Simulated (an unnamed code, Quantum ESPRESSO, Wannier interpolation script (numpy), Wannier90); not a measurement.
## Berry curvature and Hall response of free-standing triangular W monolayer, spacing 3.069 A

Aim: the intrinsic anomalous Hall and Nernst conductivities of free-standing triangular W monolayer, spacing 3.069 A, and how far they are converged.

Calculated with the unnamed code; PBE, plane waves, spinors with spin–orbit coupling; Wannier interpolation.

## 1. The structure

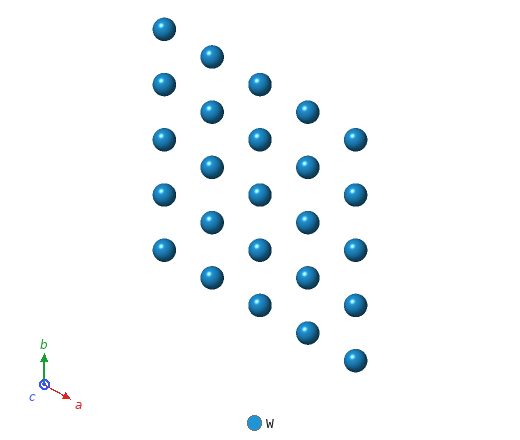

The cell as given, from above (tungsten blue). 4×4×1 cells are drawn. Some periodic images of atoms are drawn too.

The cell holds 1 atom: 1 W. Its edges and angles: a = 3.069 Å, b = 3.069 Å, c = 14.000 Å, α = 90.0°, β = 90.0°, γ = 120.0°. model lattice. Vacuum lies along c.

Coordinates:

```cif
data_structure
_symmetry_space_group_name_H-M 'P 1'
_symmetry_Int_Tables_number 1
_cell_length_a 3.0690
_cell_length_b 3.0690
_cell_length_c 14.0000
_cell_angle_alpha 90.000
_cell_angle_beta 90.000
_cell_angle_gamma 120.000
_cell_volume 114.20
loop_
_atom_site_label
_atom_site_type_symbol
_atom_site_fract_x
_atom_site_fract_y
_atom_site_fract_z
_atom_site_occupancy
W1 W 0.00000 0.00000 0.50000 1
```

 

## 2. The state with spin–orbit coupling

Anomalous and spin Hall currents need spin–orbit coupling here, so the states are spinors from the start. The run fixes the density and the energy scale for the windows of the Wannier step. With the coupling on, the direction of the moments lowers the symmetry and decides which components may be finite. A path through the zone is solved too, as a test for the model.

Starting order: parallel moments, majority spin along (0.00, 0.00, 1.00).

The input, input.yaml:

```yaml
crystal:
  lattice:
    - [3.069, 0.0, 0.0]
    - [-1.5345, 2.657832, 0.0]
    - [0.0, 0.0, 14.0]
  atoms:
    - { symbol: W, position: [0.0, 0.0, 0.5], spin: 1.0, spin_axis: [0.0, 0.0, 1.0] }
kpoints:
  mp_grid: { grid: [8, 8, 1] }
  band_path:
    path:
      - [0.0, 0.0, 0.0]
      - [0.4999999975, 3.4e-09, 0.0]
      - [0.3333333317, 0.3333333384, 0.0]
      - [0.0, 0.0, 0.0]
    npoints: 15
scf:
  occupations: { method: fermi_dirac, width: 0.05 }
  n_extra_bands: 14
  max_iter: 120
hamiltonian:
  xc: pbe
  pseudopotentials: { kind: nc_fr }
magnetization:
  noncollinear: true
  spin_orbit: true
basis:
  ecutwfc: 810.0
output:
  write_bands: true
  eigenvalues: true
checkpoint:
  write: ck
```

On the command line:

```console
> dft run input.yaml --threads 2 --pin off --max-ram 6144MiB --backend cpu --events-out ev --progress --plain --runs-dir out
```

Numbers of over 12 decimals in the logs are rounded to 6 here.

Log:

```text
Warning: basis.ecutwfc = 810 eV is below the records' recommended 1006.821291 eV, and the density's cutoff is lower with it unless basis.ecutrho_ratio is high enough to keep the records' density cutoff: compare with a run at a higher cutoff
scf.n_extra_bands = 14 over 14 filled bands (N_el = 14.0): the run solves 28 bands
Engine: dft, aarch64-unknown-linux-gnu
Pseudopotentials: kind: nc_fr
Pseudopotential: W, nc_fr, valence charge 14, recommended cutoff 1006.821291 eV (normal), W.nc_fr.paw (PseudoDojo's, or run here from an input of PseudoDojo's: the run reads no file of this project's for it)
Functional definition: PBE
  parameter kappa = 0.804
  parameter beta = 0.066725
  exchange = pbe_x(kappa = kappa, mu = beta*pi^2/3)
  correlation = pbe_c(beta = beta)
Crystal: 1 atoms, lattice volume = 114.196 Å³
Basis set: ecut = 810 eV, 5939 PW (Γ)
Bands: 28, of which v1, the nominal top of the filled ones, is band 14 counted from 1 (13 counted from 0)
Symmetry: 12 space group operations + 12 with time reversal
Magnetic group: BNS 191.240 (UNI 1470), of the structure as read, at distance tolerance 4.9e-5 Å
k-points: 10 of 64 (time reversal used)
Projection manifold: j_resolved (fully-relativistic pseudo-atomic orbitals)
Non-local potential: W, projectors of the file, l = 0: 2, l = 1: 4, l = 2: 4, l = 3: 4
Initial density: superposition of atomic densities (neutral atoms: chi_scale 0, normalization atom)
Starting moments: Σ|m| = 1 μB on 1 of 1 site
Initial wavefunctions: pseudopotential atomic-orbital guess
Functional: x = pbe(κ = 0.804, μ = 0.219515), c = pbe(β = 0.066725)
SCF iter   1: F=—  HF=-2064.122575 eV  |F-HF|=—  |Δ(HF+E_count)|=         —  Δρ=2.92e-2  dr2=1.46e0  dr2_m=2.23e-1  ethr=3.10e-3  |M|=5.31e-1 ∫|m|=5.32e-1 μB  |m|>n=1.3e-1 m-floor=1.3e-1 τ_xc=0.0e0 mc-row=1.3e-1  β_m=0.30  ⟨swp⟩=8.5  Hψ=1849  notcnv=0  defer=10
preconditioner: auto → none  [insulator: Δε(μ)=0.154 eV  Ē_g=6.661 eV  σ=0.050 eV  W_gap=0.54  n_scr=8 (ndim 8)  ℏωp=8.5 eV  f_vac=0.646  D(μ)=2.07/eV (n_scr^D=8)  ε∞_Penn≈2.6]
SCF iter   2: F=—  HF=-2063.811650 eV  |F-HF|=—  |Δ(HF+E_count)|=   3.11e-1  Δρ=2.28e-2  dr2=1.51e-1  dr2_m=1.36e-1  ethr=3.10e-3  |M|=4.13e-1 ∫|m|=4.14e-1 μB  |m|>n=1.1e-1 m-floor=1.1e-1 τ_xc=8.8e-4 mc-row=1.1e-1  β_m=0.30  ⟨swp⟩=3.0  Hψ=536  notcnv=0  defer=19
SCF iter   3: F=—  HF=-2063.803362 eV  |F-HF|=—  |Δ(HF+E_count)|=   8.29e-3  Δρ=1.60e-2  dr2=9.62e-3  dr2_m=6.69e-2  ethr=1.08e-3  |M|=4.37e-1 ∫|m|=4.38e-1 μB  |m|>n=7.8e-2 m-floor=7.8e-2 τ_xc=9.4e-4 mc-row=7.8e-2  β_m=0.30  ⟨swp⟩=2.7  Hψ=368  notcnv=0  defer=38
SCF iter   4: F=—  HF=-2063.817413 eV  |F-HF|=—  |Δ(HF+E_count)|=   1.41e-2  Δρ=1.16e-2  dr2=2.69e-3  dr2_m=3.52e-2  ethr=6.87e-5  |M|=4.40e-1 ∫|m|=4.42e-1 μB  |m|>n=5.5e-2 m-floor=5.5e-2 τ_xc=1.0e-3 mc-row=5.5e-2 uncertified=40  β_m=0.30  ⟨swp⟩=2.3  Hψ=409  notcnv=0  defer=50
SCF iter   5: F=—  HF=-2063.826147 eV  |F-HF|=—  |Δ(HF+E_count)|=   8.73e-3  Δρ=8.49e-3  dr2=9.28e-5  dr2_m=1.89e-2  ethr=1.92e-5  |M|=4.41e-1 ∫|m|=4.43e-1 μB  |m|>n=8.2e-6 m-floor=8.2e-6 τ_xc=1.3e-3 mc-row=8.2e-6 uncertified=13978  β_m=0.30  ⟨swp⟩=3.0  Hψ=450  notcnv=0  defer=50
SCF iter   6: F=—  HF=-2063.831240 eV  |F-HF|=—  |Δ(HF+E_count)|=   5.09e-3  Δρ=6.29e-3  dr2=3.36e-5  dr2_m=1.04e-2  ethr=6.63e-7  |M|=4.47e-1 ∫|m|=4.49e-1 μB  |m|>n=2.5e-3 m-floor=4.2e-3 τ_xc=1.5e-3 mc-row=4.2e-3 uncertified=8678  β_m=1.00  ⟨swp⟩=2.8  Hψ=443  notcnv=0  defer=50
SCF iter   7: F=—  HF=-2063.840793 eV  |F-HF|=—  |Δ(HF+E_count)|=   9.55e-3  Δρ=2.42e-3  dr2=1.23e-4  dr2_m=1.60e-3  ethr=2.40e-7  |M|=4.83e-1 ∫|m|=4.86e-1 μB  |m|>n=0.0e0 m-floor=0.0e0 τ_xc=1.8e-3 mc-row=0.0e0 uncertified=5900  β_m=1.00  ⟨swp⟩=3.9  Hψ=645  notcnv=0  defer=50
SCF iter   8: F=—  HF=-2063.846196 eV  |F-HF|=—  |Δ(HF+E_count)|=   5.40e-3  Δρ=3.15e-3  dr2=9.94e-4  dr2_m=2.70e-3  ethr=2.40e-7  |M|=5.64e-1 ∫|m|=5.68e-1 μB  |m|>n=0.0e0 m-floor=0.0e0 τ_xc=2.3e-3 mc-row=0.0e0 uncertified=8758  β_m=1.00  ⟨swp⟩=3.5  Hψ=589  notcnv=0  defer=50
SCF iter   9: F=—  HF=-2063.853796 eV  |F-HF|=—  |Δ(HF+E_count)|=   7.60e-3  Δρ=3.53e-3  dr2=3.15e-3  dr2_m=3.41e-3  ethr=2.40e-7  |M|=6.62e-1 ∫|m|=6.66e-1 μB  |m|>n=0.0e0 m-floor=0.0e0 τ_xc=3.2e-3 mc-row=0.0e0 uncertified=3208  β_m=1.00  ⟨swp⟩=3.5  Hψ=634  notcnv=0  defer=50
SCF iter  10: F=—  HF=-2063.860331 eV  |F-HF|=—  |Δ(HF+E_count)|=   6.54e-3  Δρ=2.65e-3  dr2=5.59e-3  dr2_m=2.02e-3  ethr=2.40e-7  |M|=7.34e-1 ∫|m|=7.40e-1 μB  |m|>n=0.0e0 m-floor=0.0e0 τ_xc=4.4e-3 mc-row=0.0e0 uncertified=7583  β_m=1.00  ⟨swp⟩=3.7  Hψ=634  notcnv=0  defer=50
[...]
Mixer restart at iter 15: flushing history
spin-set hold released at iteration 15 (site moments' squared step at or under half its running peak, from the soft ceiling on): the magnetisation degrees of freedom join the quasi-Newton model from the next iteration; the mixer history was flushed
SCF iter  16: F=—  HF=-2063.866638 eV  |F-HF|=—  |Δ(HF+E_count)|=   3.24e-3  Δρ=2.46e-3  dr2=4.84e-3  dr2_m=7.31e-4  ethr=2.40e-7  |M|=9.52e-1 ∫|m|=9.62e-1 μB  |m|>n=4.1e-2 m-floor=4.3e-2 τ_xc=1.3e-2 mc-row=4.3e-2 uncertified=17528  β_m=0.44  ⟨swp⟩=3.8  Hψ=576  notcnv=0  defer=50
SCF iter  17: F=—  HF=-2063.866925 eV  |F-HF|=—  |Δ(HF+E_count)|=   2.87e-4  Δρ=7.49e-4  dr2=2.75e-4  dr2_m=2.67e-4  ethr=2.40e-7  |M|=9.55e-1 ∫|m|=9.68e-1 μB  |m|>n=8.3e-3 m-floor=8.6e-3 τ_xc=1.6e-2 mc-row=8.6e-3 uncertified=15430  β_m=0.71  ⟨swp⟩=3.1  Hψ=505  notcnv=0  defer=50
SCF iter  18: F=—  HF=-2063.867845 eV  |F-HF|=—  |Δ(HF+E_count)|=   9.20e-4  Δρ=5.90e-4  dr2=1.29e-5  dr2_m=1.23e-4  ethr=2.40e-7  |M|=9.80e-1 ∫|m|=9.96e-1 μB  |m|>n=0.0e0 m-floor=0.0e0 τ_xc=2.2e-2 mc-row=0.0e0 uncertified=6022  β_m=0.86  ⟨swp⟩=4.0  Hψ=501  notcnv=0  defer=50
SCF iter  19: F=—  HF=-2063.868316 eV  |F-HF|=—  |Δ(HF+E_count)|=   4.71e-4  Δρ=2.91e-4  dr2=8.26e-5  dr2_m=2.24e-5  ethr=9.22e-8  |M|=1.01e0 ∫|m|=1.03e0 μB  |m|>n=0.0e0 m-floor=0.0e0 τ_xc=2.8e-2 mc-row=0.0e0 uncertified=2682  β_m=0.80  ⟨swp⟩=3.1  Hψ=507  notcnv=0  defer=50
SCF iter  20: F=—  HF=-2063.868332 eV  |F-HF|=—  |Δ(HF+E_count)|=   1.59e-5  Δρ=1.47e-4  dr2=2.38e-5  dr2_m=5.96e-6  ethr=9.22e-8  |M|=1.02e0 ∫|m|=1.04e0 μB  |m|>n=0.0e0 m-floor=0.0e0 τ_xc=3.0e-2 mc-row=0.0e0 uncertified=814  β_m=0.73  ⟨swp⟩=3.0  Hψ=420  notcnv=0  defer=50
SCF iter  21: F=—  HF=-2063.868330 eV  |F-HF|=—  |Δ(HF+E_count)|=   1.63e-6  Δρ=6.90e-5  dr2=5.83e-7  dr2_m=1.39e-6  ethr=9.22e-8  |M|=1.02e0 ∫|m|=1.04e0 μB  |m|>n=0.0e0 m-floor=0.0e0 τ_xc=3.0e-2 mc-row=0.0e0 uncertified=28  β_m=0.87  ⟨swp⟩=2.5  Hψ=369  notcnv=0  defer=50
SCF iter  22: F=—  HF=-2063.868333 eV  |F-HF|=—  |Δ(HF+E_count)|=   2.54e-6  Δρ=1.43e-5  dr2=6.08e-9  dr2_m=5.45e-8  ethr=7.14e-10  |M|=1.02e0 ∫|m|=1.04e0 μB  |m|>n=0.0e0 m-floor=0.0e0 τ_xc=3.0e-2 mc-row=0.0e0 uncertified=4  β_m=0.93  ⟨swp⟩=11.9  Hψ=1775  notcnv=0
SCF iter  23: F=—  HF=-2063.868333 eV  |F-HF|=—  |Δ(HF+E_count)|=   2.74e-7  Δρ=2.55e-6  dr2=5.53e-10  dr2_m=2.87e-9  ethr=4.34e-11  |M|=1.03e0 ∫|m|=1.04e0 μB  |m|>n=0.0e0 m-floor=0.0e0 τ_xc=3.0e-2 mc-row=0.0e0 uncertified=18  β_m=0.97  ⟨swp⟩=6.0  Hψ=1085  notcnv=0
SCF iter  24: F=-2063.868333 eV  HF=-2063.868333 eV  |F-HF|=2.69e-10  |Δ(HF+E_count)|=   7.56e-9  Δρ=7.47e-7  dr2=5.20e-11  dr2_m=1.59e-10  ethr=3.95e-12  |M|=1.03e0 ∫|m|=1.04e0 μB  |m|>n=0.0e0 m-floor=0.0e0 τ_xc=3.0e-2 mc-row=0.0e0 uncertified=2  ⟨swp⟩=6.0  Hψ=898  notcnv=0
SCF 1 converged in 24 iterations: F = -2063.868333 eV  dr2 = 5.20e-11
NSCF: frozen V_eff on 46 k-points
SCF converged after 24 iterations
Magnetization: |M| = 1.0251 μB,  M = (+0.0000, +0.0000, +1.0251) μB
Absolute magnetization: 1.0434 μB (∫|m|)
  site 0: m = (+0.0000, -0.0000, +0.7023) μB, |m| = 0.7023 μB  (R = 1.27 Å)
Free energy (F): -2063.868333 eV
Harris-Foulkes:  -2063.868333 eV  (|F-HF|=2.69e-10)
Internal energy: -2063.849304 eV  (E = F + TS)
E sigma→0 (E₀):  -2063.858819 eV
Entropy (-TS):   -0.019029 eV (-19.029 meV/atom)
Fermi energy:    -1.081434 eV
--- Per-component energies (eV) ---
  E_band       = -403.813582
  E_kinetic    = 546.508722
  E_local      = -5217.214152  (includes V_loc(G=0)·N_el)
  E_nonlocal   = 338.758285
  E_hartree    = 2115.256258
  E_xc         = -446.128521
  E_vxc        = -302.378958  (∫ρ·V_xc dr)
  E_ewald      = 598.970104
  E_smearing   = -0.019029  (= −TS)
  E_closure    = -0.000000  (closes the sum)
  Σ components = -2063.868333   (vs F -2063.868333, Δ=0.00e0)
--- Band table (eV; the first three rows and the last of 10) ---
  k-point 0: bands = [... 10 lower, -2.5315, -1.3969, -1.1517, -1.0562, -0.7473, -0.4987, -0.4828, 0.1260, ... 10 higher]
  k-point 1: bands = [... 10 lower, -2.3651, -1.5306, -1.3060, -1.0663, -0.7812, -0.5636, -0.4521, -0.2903, ... 10 higher]
  k-point 2: bands = [... 10 lower, -2.1451, -1.8649, -1.7572, -1.6773, -1.2487, -0.2719, 0.4581, 0.5132, ... 10 higher]
  k-point 9: bands = [... 10 lower, -2.0876, -1.7886, -1.3849, -1.2705, -1.0133, -0.9663, -0.4963, 0.7916, ... 10 higher]
```

The job ended after 43 s (2 threads of Arm Neoverse V2, shared host; peak memory 0.69 GiB; 85 s of CPU time).

This step gave:

| Quantity | Value |
| --- | --- |
| Fermi energy | -1.081 eV |
| magnetization | 1.025 μB |

Spin moment about the atom, smooth weight 0.5 Å wide by atom:

```csv
atom,x (μB),y (μB),z (μB),size
W1,0.000,0.000,0.534,0.534
```

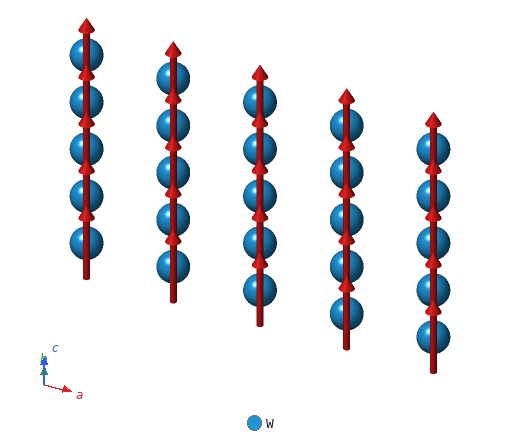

Spin moment about the atom, smooth weight 0.5 Å wide as arrows, the longest 0.534 μB. 4×4×1 cells are drawn. Some periodic images of atoms are drawn too.

The run ends ferromagnetic, in the typed pattern.

The cutoff lies under the one recommended for these potentials, to save time; total energies need not be converged at it.

## 3. The Wannier set

Hall sums need up to millions of k-points, far too many to solve directly. Wannier functions carry the Hamiltonian from a coarse mesh to any point. States in the frozen window are kept exactly on the mesh, and the wide outer window gives the s and p orbitals states to project on.

Trial orbitals: W 6s, W 6p and W 5d (18 spinor functions). The windows are counted from the Fermi energy of the run before: outer to 38.0 eV above it, frozen to 3.0 eV.

input.yaml, the sections that differ from step 2:

```yaml
kpoints:
  mp_grid: { grid: [8, 8, 1] }
checkpoint:
  read: ck
  post_process_only: true
output:
  wannier:
    kmesh: [5, 5, 1]
    projections:
      - { species: W, l: s, shell: 6 }
      - { species: W, l: p, shell: 6 }
      - { species: W, l: d, shell: 5 }
    seedname: w
    disentanglement: { window: [-6.8, 36.92], frozen_window: [-6.8, 1.92] }
# crystal, scf, hamiltonian, magnetization, basis: as in step 2
```

Log:

```text
[...]
W: the file doesn't list 6p, so it is added from the neutral free atom
[...]
Crystal: 1 atoms, lattice volume = 114.196 Å³
Basis set: ecut = 810 eV, 5939 PW (Γ)
Bands: 28, of which v1, the nominal top of the filled ones, is band 14 counted from 1 (13 counted from 0)
Symmetry: 12 space group operations + 12 with time reversal
[...]
k-points: 10 of 64 (time reversal used)
Projection manifold: j_resolved (fully-relativistic pseudo-atomic orbitals)
[...]
Stability of the state it starts from, as read at its close in the noncollinear treatment: not read negative (Ritz values of 1 − χ₀K, real part plus size of imaginary part, from 0.32 to 0.37, by its mixing steps under the symmetry group of the SCF that read it)
Starting moments: Σ|m| = 1 μB on 1 of 1 site; this step starts from the density that it was given
[...]
NSCF: frozen V_eff on 10 k-points
SCF 1: post-processed at a frozen density
[...]
the Wannier pass solved 7 of the 25 points of its mesh, and has the states at the others by symmetry: states obtained by the crystal's operations at points that were solved too leave a residual of 1.83e-13 eV (read by the count's bands and the next), within 1.11e-5 eV
[...]
post-processed at a frozen density (a non-self-consistent diagonalisation pass)
Frozen density: held to its close (this run's Kohn–Sham map moves it by 0.997 times the closing residual that it is held to, a close tighter than 2.5e-8 e/Å³ being held as that figure; up to 4 times is held)
Magnetization: |M| = 1.0251 μB,  M = (+0.0000, +0.0000, +1.0251) μB
Absolute magnetization: 1.0434 μB (∫|m|)
  site 0: m = (-0.0000, +0.0000, +0.7023) μB, |m| = 0.7023 μB  (R = 1.27 Å)
Free energy (F): -2063.868333 eV
[...]
Internal energy: -2063.849304 eV  (E = F + TS)
E sigma→0 (E₀):  -2063.858819 eV
Entropy (-TS):   -0.019029 eV (-19.029 meV/atom)
Fermi energy:    -1.081434 eV
[...]
--- Band table (eV; the first three rows and the last of 10) ---
  k-point 0: bands = [... 10 lower, -2.5315, -1.3969, -1.1517, -1.0562, -0.7473, -0.4987, -0.4828, 0.1260, ... 10 higher]
  k-point 1: bands = [... 10 lower, -2.3651, -1.5306, -1.3060, -1.0663, -0.7812, -0.5636, -0.4521, -0.2903, ... 10 higher]
  k-point 2: bands = [... 10 lower, -2.1451, -1.8649, -1.7572, -1.6773, -1.2487, -0.2719, 0.4581, 0.5132, ... 10 higher]
  k-point 9: bands = [... 10 lower, -2.0876, -1.7886, -1.3849, -1.2705, -1.0133, -0.9663, -0.4963, 0.7916, ... 10 higher]
```

Run time: 3.4 min. Hardware: 2 threads; peak memory 1.7 GiB; 6.7 min of CPU time.

The run wrote the overlaps, projections and energies for the next step.

(Part 1 of 2 ends here.)

[Logs and program files are shortened in this print: banners, set-up blocks, solver, clock and traceback lines can be left out without a mark of their own.]

[Logs are printed without paths, hosts, clocks, repeated set-up lines and the standing remarks that a program may print on its own settings, such as how far it seeks lower states.]

[Hosts, paths, dates, database ids (printed as entryN), source tags and the programs' standing remarks are cut or masked in the printed files.]

[Where a cell is said to come from a database of computed structures, the database is the Materials Project.]

[Lattice constants of own cells that a recipe calls measured were typed without a cited source.]

[This study's Quantum ESPRESSO runs used version 7.5.]
